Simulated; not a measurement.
**Geometry relaxation, with input and output: Mn (part 1 of 2)**

- system: Mn (2 atoms in the cell)
- method: DFT, PBE, PAW with the program's default frozen-core files, scalar-relativistic, spin-polarised

The structure was built on a prototype by a generator; it need not be a known phase. It belongs to a series of runs on one base structure; here: cell relaxed at zero pressure. Figures and captions count atoms from 1; the log counts them from 0 in places.

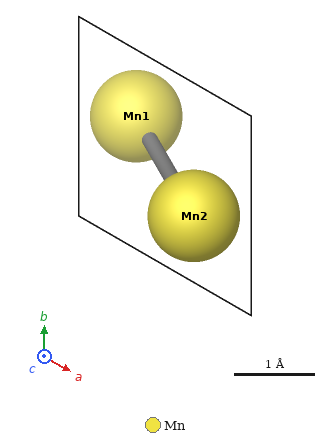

Fig. 1: The structure as given in the input (ball-and-stick view of the cell of the calculation, along the c axis; atoms are numbered from 1 in the order of the input).

## The input
```yaml
crystal:
  lattice:
    - [2.5059439958, 0.0, 0.0]
    - [-1.2529719979, 2.1702111608, 0.0]
    - [0.0, 0.0, 4.0596292732]
  atoms:
    - { symbol: Mn, position: [0.3333333333, 0.6666666667, 0.25], spin: 3.0 }
    - { symbol: Mn, position: [0.6666666667, 0.3333333333, 0.75], spin: 3.0 }
magnetization:
  spin_polarized: true
kpoints:
  mp_grid: { grid: [17, 17, 9] }
scf:
  occupations: { method: fermi_dirac, width: 0.1 }
hamiltonian:
  xc: pbe
  pseudopotentials: { kind: paw }
output:
  forces: true
  stress: true
relax:
  f_tol: 0.005
  max_steps: 40
  cell: {}
```

Run on 1 thread of Arm Neoverse V2, 24 GiB of memory available, shared host.

Launched with:
```bash
dft run input.yaml --threads 1 --pin off --max-ram 3072MiB --backend cpu --events-out ev --progress --plain --runs-dir out
```

## The program's output
```
Engine: dft, aarch64-unknown-linux-gnu
Pseudopotentials: kind: paw
Pseudopotential: Mn, paw, valence charge 15, recommended cutoff 420 eV (normal), Mn.paw
Functional definition: PBE
  parameter kappa = 0.804
  parameter beta = 0.06672455060314922
  exchange = pbe_x(kappa = kappa, mu = beta*pi^2/3)
  correlation = pbe_c(beta = beta)
Crystal: 2 atoms, lattice volume = 22.078 Å³
Basis set: ecut = 420 eV, 415 PW (Γ), exchange–correlation on 36×36×60 points (8 copies of the dense FFT grid, shifted against one another)
Bands: 22, of which v1, the nominal top of the filled ones, is band 15 counted from 1 (14 counted from 0)
Symmetry: 24 space group operations
Space group: P63/mmc (ITA 194), of the structure as read, at distance tolerance 2.8e-5 Å
Magnetic group: BNS 194.263 (UNI 1493), of the structure as read, at distance tolerance 2.8e-5 Å
k-points: 165 of 2601
Non-local potential: Mn, projectors of the file, l = 0: 3, l = 1: 2, l = 2: 3, l = 3: 1
PAW form: soft (Blöchl's): semilocal exchange-correlation on the pseudo side does not see the compensation charge
PAW one-centre angular grid: Mn, 590 points (default); XC on 64 Gauss nodes
Initial density: superposition of atomic densities (chi_scale 0.1, normalization cell)
Starting moments: Σ|m| = 6 μB on 2 of 2 sites
Initial wavefunctions: pseudopotential atomic-orbital guess
Functional: x = pbe(κ = 0.804, μ = 0.2195149727645171), c = pbe(β = 0.06672455060314922)
SCF iter   1: F=—  HF=-7796.075036 eV  |F-HF|=—  |Δ(HF+E_count)|=         —  Δρ=1.35e-1 (↑1.35e-1 ↓4.23e-2)  dr2=3.19e0  dr2_m=1.03e0  M=4.349 μB ∫|m|=4.372 μB  β_m=0.30  ethr=3.10e-3  ⟨swp⟩=3.6  Hψ=25343  notcnv=0
Mixer restart at iter 1: flushing history
preconditioner: auto → none  [metal: Δε(μ)=0.005 eV  Ē_g=8.110 eV  σ=0.100 eV  W_gap=0.01  n_scr=2 (ndim 8)  ℏωp=29.6 eV  f_vac=0.000  D(μ)=3.99/eV (n_scr^D=66)  sad-step TF]
SCF iter   2: F=—  HF=-7795.085994 eV  |F-HF|=—  |Δ(HF+E_count)|=   9.89e-1  Δρ=6.45e-2 (↑6.45e-2 ↓3.19e-2)  dr2=4.91e-1  dr2_m=3.90e-1  M=4.395 μB ∫|m|=4.420 μB  β_m=0.42  ethr=3.10e-3  ⟨swp⟩=3.0  Hψ=14673  notcnv=0  defer=249
SCF iter   3: F=—  HF=-7796.002750 eV  |F-HF|=—  |Δ(HF+E_count)|=   9.17e-1  Δρ=3.45e-2 (↑3.23e-2 ↓3.45e-2)  dr2=9.48e-3  dr2_m=2.20e-1  M=4.079 μB ∫|m|=4.112 μB  β_m=0.71  ethr=1.64e-3  ⟨swp⟩=2.0  Hψ=8929  notcnv=0  defer=249
SCF iter   4: F=—  HF=-7799.279712 eV  |F-HF|=—  |Δ(HF+E_count)|=         —  Δρ=2.36e-1 (↑2.36e-1 ↓1.93e-1)  dr2=3.22e-1  dr2_m=9.27e0  M=0.355 μB ∫|m|=0.431 μB  β_m=1.00  ethr=3.16e-5  ⟨swp⟩=2.4  Hψ=15066  notcnv=0  defer=225
Mixer restart at iter 4: flushing history
SCF iter   5: F=—  HF=-7798.416923 eV  |F-HF|=—  |Δ(HF+E_count)|=   8.63e-1  Δρ=7.55e-2 (↑5.78e-2 ↓7.55e-2)  dr2=2.54e0  dr2_m=1.69e-2  M=0.271 μB ∫|m|=0.286 μB  β_m=0.71  ethr=1.67e-4  ⟨swp⟩=3.6  Hψ=19254  notcnv=0  defer=186
SCF iter   6: F=—  HF=-7799.516415 eV  |F-HF|=—  |Δ(HF+E_count)|=    1.10e0  Δρ=1.10e-1 (↑1.10e-1 ↓8.16e-2)  dr2=5.15e0  dr2_m=4.67e-2  M=0.072 μB ∫|m|=0.088 μB  β_m=0.36  ethr=1.67e-4  ⟨swp⟩=3.4  Hψ=22278  notcnv=0  defer=2
SCF iter   7: F=—  HF=-7797.770024 eV  |F-HF|=—  |Δ(HF+E_count)|=    1.75e0  Δρ=4.02e-2 (↑4.02e-2 ↓1.73e-2)  dr2=4.46e-1  dr2_m=3.07e-2  M=0.096 μB ∫|m|=0.109 μB  β_m=0.33  ethr=1.67e-4  ⟨swp⟩=3.0  Hψ=19160  notcnv=0
SCF iter   8: F=—  HF=-7797.612702 eV  |F-HF|=—  |Δ(HF+E_count)|=   1.57e-1  Δρ=1.28e-2 (↑1.28e-2 ↓2.99e-3)  dr2=1.91e-2  dr2_m=9.05e-3  M=-0.047 μB ∫|m|=0.050 μB  β_m=0.48  ethr=1.67e-4  ⟨swp⟩=2.9  Hψ=16889  notcnv=0
SCF iter   9: F=—  HF=-7797.601434 eV  |F-HF|=—  |Δ(HF+E_count)|=   1.13e-2  Δρ=6.08e-4 (↑6.01e-4 ↓6.08e-4)  dr2=9.64e-5  dr2_m=1.19e-5  M=0.006 μB ∫|m|=0.008 μB  β_m=0.68  ethr=6.36e-5  ⟨swp⟩=2.6  Hψ=14873  notcnv=0
SCF iter  10: F=—  HF=-7797.601632 eV  |F-HF|=—  |Δ(HF+E_count)|=   1.98e-4  Δρ=4.17e-4 (↑4.17e-4 ↓1.61e-4)  dr2=3.78e-5  dr2_m=6.23e-6  M=-0.001 μB ∫|m|=0.001 μB  β_m=0.84  ethr=3.21e-7  ⟨swp⟩=2.0  Hψ=12502  notcnv=0
SCF iter  11: F=—  HF=-7797.601675 eV  |F-HF|=—  |Δ(HF+E_count)|=   4.32e-5  Δρ=9.60e-5 (↑9.60e-5 ↓9.33e-5)  dr2=5.66e-6  dr2_m=7.19e-8  M=0.000 μB ∫|m|=0.000 μB  β_m=0.92  ethr=1.26e-7  ⟨swp⟩=2.6  Hψ=12414  notcnv=0
SCF iter  12: F=—  HF=-7797.601680 eV  |F-HF|=—  |Δ(HF+E_count)|=   4.76e-6  Δρ=1.91e-5 (↑7.94e-6 ↓1.91e-5)  dr2=1.13e-7  dr2_m=8.10e-9  M=0.000 μB ∫|m|=0.000 μB  β_m=0.93  ethr=1.89e-8  ⟨swp⟩=2.2  Hψ=10169  notcnv=0
SCF iter  13: F=—  HF=-7797.601680 eV  |F-HF|=—  |Δ(HF+E_count)|=   4.60e-8  Δρ=1.36e-6 (↑1.36e-6 ↓1.24e-6)  dr2=8.49e-10  dr2_m=4.33e-11  M=0.000 μB ∫|m|=0.000 μB  β_m=0.96  ethr=3.76e-10  ⟨swp⟩=2.7  Hψ=12515  notcnv=0
SCF iter  14: F=-7797.601680 eV  HF=-7797.601680 eV  |F-HF|=1.57e-10  |Δ(HF+E_count)|=  3.96e-10  Δρ=6.01e-7 (↑5.60e-7 ↓6.01e-7)  dr2=2.13e-10  dr2_m=1.04e-12  M=0.000 μB ∫|m|=0.000 μB  ethr=2.83e-12  ⟨swp⟩=1.5  Hψ=19765  notcnv=0
WARN: the starting moments were not kept: the SCF closed with an absolute magnetisation of 1.5e-6 μB, where they sum to 6 μB in size (2 sites). That is at most 0.1 of that sum. Measured as dr2_m measures the in/out step, that magnetisation stands 7.7e-13 eV from none, at or under the dr2_threshold of 1.0e-7 eV: it is no larger than a step whose dr2_m would equal this threshold. The system may hold no moment; this SCF shows only that its start led to no more than that. To try another start: raise the starting moments (crystal.atoms[].spin, magnetization.per_species, magnetization.initial_magnetization, or on a non-collinear deck that types none of these the spinor_matrix: blocks that start its atoms; where the total moment is fixed, keep their sum and leave initial_magnetization as it is; typed ones take the place of any that the run laid by itself, positive ones on a crystal's lanthanoids without a Hubbard term where scf.initial_density.shell_occupations: [] is typed) or, if the notice of its spin-set hold's release reads "site moments contracting" or "site moments show no strong build", lengthen the hold (scf.mixing.spin_hold: { on: { confirm: 4 } }). Each may lead to a state that holds a moment. A second SCF, from the converged charge density, with the starting moments and any scf.initial_density.shell_occupations laid on it anew, would have followed, and was not run: the deck does not ask for one (magnetization.retry_lost_moments is false, the default). To let it run, set magnetization.retry_lost_moments: true and run the deck again, where that key's refused combinations let it; where memory then withholds it, that run's warning says so.
SCF 1 converged in 14 iterations: F = -7797.601680 eV  dr2 = 2.13e-10
  greatest PAW one-centre occupation: 1.000 electrons in one spin orbital (limit 2), on the Mn atom at site 1 (counted from 0), in its partial waves of l = 0
relax step   1: F+E_penalty+E_count = -7797.60167992 eV  Δ(F+E_penalty+E_count) = +0.000e0 eV  max|allowed force component| = 5.782e-18 eV/Å  Δτ_max = 0.0000 Å  P = -7.677 GPa  Ω = 22.078 Å³  (14 SCF iters, dr2 threshold 1.00e-7 eV, accepted)
Crystal: 2 atoms, lattice volume = 21.632 Å³
Basis set: ecut = 420 eV, 391 PW (Γ), exchange–correlation on 36×36×60 points (8 copies of the dense FFT grid, shifted against one another)
Initial density: handed on by an earlier stage of this run
Starting moments: Σ|m| = 6 μB on 2 of 2 sites; this step starts from the density that it was given
Initial wavefunctions: those handed on with the density
iter 1 solved again at ethr=3.96e-5 eV; its pass at ethr=3.10e-3 eV (dr2=1.19e-2 eV) is discarded
SCF iter   1: F=—  HF=-7797.614168 eV  |F-HF|=—  |Δ(HF+E_count)|=         —  Δρ=5.17e-3 (↑5.17e-3 ↓4.77e-3)  dr2=1.16e-2  dr2_m=1.28e-3  M=0.063 μB ∫|m|=0.063 μB  β_m=0.30  ethr=3.96e-5  ⟨swp⟩=1.0  Hψ=33908  notcnv=0
preconditioner: auto → none  [metal: Δε(μ)=0.007 eV  Ē_g=7.412 eV  σ=0.100 eV  W_gap=0.02  n_scr=2 (ndim 8)  ℏωp=29.9 eV  f_vac=0.000  D(μ)=2.80/eV (n_scr^D=36)]
SCF iter   2: F=—  HF=-7797.610007 eV  |F-HF|=—  |Δ(HF+E_count)|=   4.16e-3  Δρ=2.48e-3 (↑2.48e-3 ↓1.79e-3)  dr2=1.28e-4  dr2_m=8.65e-4  M=0.049 μB ∫|m|=0.049 μB  β_m=0.32  ethr=3.88e-5  ⟨swp⟩=2.1  Hψ=11553  notcnv=0
SCF iter   3: F=—  HF=-7797.611776 eV  |F-HF|=—  |Δ(HF+E_count)|=   1.77e-3  Δρ=1.82e-3 (↑1.82e-3 ↓1.81e-3)  dr2=4.24e-5  dr2_m=6.21e-4  M=0.036 μB ∫|m|=0.036 μB  β_m=0.66  ethr=4.26e-7  ⟨swp⟩=2.2  Hψ=11635  notcnv=0
SCF iter   4: F=—  HF=-7797.614797 eV  |F-HF|=—  |Δ(HF+E_count)|=         —  Δρ=1.57e-3 (↑6.79e-4 ↓1.57e-3)  dr2=3.25e-4  dr2_m=1.74e-4  M=0.016 μB ∫|m|=0.016 μB  β_m=0.66  ethr=1.41e-7  ⟨swp⟩=2.0  Hψ=12463  notcnv=0
Mixer restart at iter 4: flushing history
SCF iter   5: F=—  HF=-7797.615641 eV  |F-HF|=—  |Δ(HF+E_count)|=         —  Δρ=1.11e-3 (↑1.11e-3 ↓4.60e-4)  dr2=1.02e-4  dr2_m=9.83e-5  M=0.008 μB ∫|m|=0.008 μB  β_m=0.66  ethr=1.41e-7  ⟨swp⟩=2.6  Hψ=13212  notcnv=0
Mixer restart at iter 5: flushing history
SCF iter   6: F=—  HF=-7797.615904 eV  |F-HF|=—  |Δ(HF+E_count)|=   2.64e-4  Δρ=1.15e-3 (↑4.42e-4 ↓1.15e-3)  dr2=3.32e-4  dr2_m=3.75e-5  M=0.004 μB ∫|m|=0.004 μB  β_m=0.66  ethr=1.41e-7  ⟨swp⟩=2.1  Hψ=12654  notcnv=0
SCF iter   7: F=—  HF=-7797.615945 eV  |F-HF|=—  |Δ(HF+E_count)|=   4.11e-5  Δρ=4.64e-4 (↑1.61e-4 ↓4.64e-4)  dr2=2.33e-5  dr2_m=1.71e-5  M=0.003 μB ∫|m|=0.003 μB  β_m=0.83  ethr=1.41e-7  ⟨swp⟩=2.0  Hψ=12613  notcnv=0
SCF iter   8: F=—  HF=-7797.616087 eV  |F-HF|=—  |Δ(HF+E_count)|=   1.42e-4  Δρ=9.62e-5 (↑5.09e-5 ↓9.62e-5)  dr2=3.26e-6  dr2_m=1.17e-7  M=0.000 μB ∫|m|=0.000 μB  β_m=0.90  ethr=7.78e-8  ⟨swp⟩=2.1  Hψ=11283  notcnv=0
SCF iter   9: F=—  HF=-7797.616093 eV  |F-HF|=—  |Δ(HF+E_count)|=   5.63e-6  Δρ=3.49e-5 (↑2.14e-5 ↓3.49e-5)  dr2=4.91e-7  dr2_m=1.04e-8  M=0.000 μB ∫|m|=0.000 μB  β_m=0.95  ethr=1.09e-8  ⟨swp⟩=2.5  Hψ=11478  notcnv=0
SCF iter  10: F=—  HF=-7797.616094 eV  |F-HF|=—  |Δ(HF+E_count)|=   8.67e-7  Δρ=3.41e-6 (↑3.41e-6 ↓1.73e-6)  dr2=3.50e-9  dr2_m=1.72e-10  M=-0.000 μB ∫|m|=0.000 μB  β_m=0.98  ethr=1.64e-9  ⟨swp⟩=2.1  Hψ=11278  notcnv=0
SCF iter  11: F=-7797.616094 eV  HF=-7797.616094 eV  |F-HF|=3.11e-9  |Δ(HF+E_count)|=   1.58e-9  Δρ=2.54e-6 (↑2.51e-6 ↓2.54e-6)  dr2=4.08e-9  dr2_m=6.93e-13  M=0.000 μB ∫|m|=0.000 μB  ethr=1.17e-11  ⟨swp⟩=1.4  Hψ=20906  notcnv=0
the starting moments were not kept: the SCF closed with an absolute magnetisation of 1.3e-6 μB, where they sum to 6 μB in size (2 sites). That is at most 0.1 of that sum. Measured as dr2_m measures the in/out step, that magnetisation stands 6.1e-13 eV from none, at or under the dr2_threshold of 2.0e-7 eV: it is no larger than a step whose dr2_m would equal this threshold.
SCF 2 converged in 11 iterations: F = -7797.616094 eV  dr2 = 4.08e-9
relax step   2: F+E_penalty+E_count = -7797.61609388 eV  Δ(F+E_penalty+E_count) = -1.441e-2 eV  max|allowed force component| = 3.469e-18 eV/Å  Δτ_max = 0.0000 Å  P = -2.440 GPa  Ω = 21.632 Å³  energy of the carried Pulay correction = +1.217e-4 eV  (11 SCF iters, dr2 threshold 2.00e-7 eV, accepted)
Crystal: 2 atoms, lattice volume = 21.429 Å³
iter 1 solved again at ethr=8.34e-6 eV; its pass at ethr=3.10e-3 eV (dr2=2.50e-3 eV) is discarded
SCF iter   1: F=—  HF=-7797.617123 eV  |F-HF|=—  |Δ(HF+E_count)|=         —  Δρ=2.42e-3 (↑2.42e-3 ↓2.22e-3)  dr2=2.48e-3  dr2_m=2.85e-4  M=0.029 μB ∫|m|=0.029 μB  β_m=0.65  ethr=8.34e-6  ⟨swp⟩=1.9  Hψ=30593  notcnv=0
preconditioner: auto → none  [metal: Δε(μ)=0.010 eV  Ē_g=7.480 eV  σ=0.100 eV  W_gap=0.03  n_scr=2 (ndim 8)  ℏωp=30.0 eV  f_vac=0.000  D(μ)=2.78/eV (n_scr^D=36)]
SCF iter   2: F=—  HF=-7797.617543 eV  |F-HF|=—  |Δ(HF+E_count)|=   4.20e-4  Δρ=2.88e-3 (↑1.92e-3 ↓2.88e-3)  dr2=2.72e-3  dr2_m=1.48e-4  M=0.015 μB ∫|m|=0.015 μB  β_m=0.32  ethr=8.28e-6  ⟨swp⟩=2.0  Hψ=13820  notcnv=0
SCF iter   3: F=—  HF=-7797.616679 eV  |F-HF|=—  |Δ(HF+E_count)|=   8.64e-4  Δρ=8.69e-4 (↑8.62e-4 ↓8.69e-4)  dr2=9.61e-6  dr2_m=1.40e-4  M=0.016 μB ∫|m|=0.016 μB  β_m=0.64  ethr=8.28e-6  ⟨swp⟩=2.2  Hψ=10824  notcnv=0
SCF iter   4: F=—  HF=-7797.617405 eV  |F-HF|=—  |Δ(HF+E_count)|=   7.26e-4  Δρ=7.42e-4 (↑2.82e-4 ↓7.42e-4)  dr2=5.59e-5  dr2_m=4.40e-5  M=0.005 μB ∫|m|=0.005 μB  β_m=0.82  ethr=3.20e-8  ⟨swp⟩=2.0  Hψ=12490  notcnv=0
SCF iter   5: F=—  HF=-7797.617634 eV  |F-HF|=—  |Δ(HF+E_count)|=   2.30e-4  Δρ=1.93e-4 (↑4.70e-5 ↓1.93e-4)  dr2=6.04e-6  dr2_m=1.98e-6  M=0.001 μB ∫|m|=0.001 μB  β_m=0.91  ethr=3.20e-8  ⟨swp⟩=2.1  Hψ=12654  notcnv=0
SCF iter   6: F=—  HF=-7797.617657 eV  |F-HF|=—  |Δ(HF+E_count)|=   2.26e-5  Δρ=5.78e-5 (↑2.50e-5 ↓5.78e-5)  dr2=1.02e-6  dr2_m=6.38e-8  M=0.000 μB ∫|m|=0.000 μB  β_m=0.95  ethr=2.01e-8  ⟨swp⟩=2.8  Hψ=13114  notcnv=0
SCF iter   7: F=—  HF=-7797.617659 eV  |F-HF|=—  |Δ(HF+E_count)|=   2.06e-6  Δρ=1.46e-5 (↑1.05e-5 ↓1.46e-5)  dr2=9.50e-8  dr2_m=1.02e-9  M=0.000 μB ∫|m|=0.000 μB  β_m=0.98  ethr=3.41e-9  ⟨swp⟩=2.8  Hψ=13125  notcnv=0
iter 8 did not close the SCF: its close was put off for a magnetic moment that had not settled (scf_convergence_deferred on its scf_iter line)
SCF iter   8: F=-7797.617659 eV  HF=-7797.617659 eV  |F-HF|=9.19e-10  |Δ(HF+E_count)|=   1.32e-7  Δρ=2.47e-6 (↑8.93e-7 ↓2.47e-6)  dr2=1.45e-9  dr2_m=2.22e-10  M=-0.000 μB ∫|m|=0.000 μB  β_m=0.99  ethr=3.17e-10  ⟨swp⟩=2.8  Hψ=25271  notcnv=0
SCF iter   9: F=-7797.617659 eV  HF=-7797.617659 eV  |F-HF|=2.73e-12  |Δ(HF+E_count)|=  2.10e-10  Δρ=1.73e-7 (↑1.73e-7 ↓9.21e-8)  dr2=4.02e-12  dr2_m=2.04e-12  M=-0.000 μB ∫|m|=0.000 μB  ethr=4.83e-12  ⟨swp⟩=1.0  Hψ=17482  notcnv=0
the starting moments were not kept: the SCF closed with an absolute magnetisation of 2.6e-6 μB, where they sum to 6 μB in size (2 sites). That is at most 0.1 of that sum. Measured as dr2_m measures the in/out step, that magnetisation stands 4.8e-12 eV from none, at or under the dr2_threshold of 2.0e-7 eV: it is no larger than a step whose dr2_m would equal this threshold.
SCF 3 converged in 9 iterations: F = -7797.617659 eV  dr2 = 4.02e-12
```

Time and hardware: the run behind this (2 atoms in its input) took 44 s of wall time on one thread of Arm Neoverse V2. The machine was shared, and the program was a development build.
